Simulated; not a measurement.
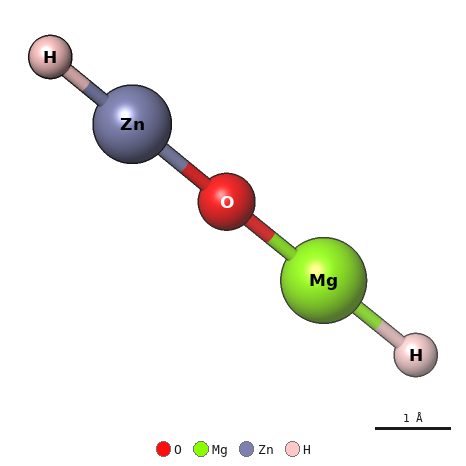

Distant atoms are faded towards the background colour. The computed structure is the end point of a PBE0-D4/def2-TZVP optimisation. No frequency run is at hand to confirm it as a minimum. Masses are those of the most abundant isotopes; constants are for the rigid equilibrium geometry.

> What kind of rotor is it, and what are its rotational constants in MHz?

A linear rotor (C∞v) with B = 2020 MHz.

The PBE0-D4/def2-TZVP run behind this (5 atoms in its input) took 5.5 s of wall time on 2 threads of Intel Xeon 6975P-C. The host was shared, so the time is rough. The program was a development build.
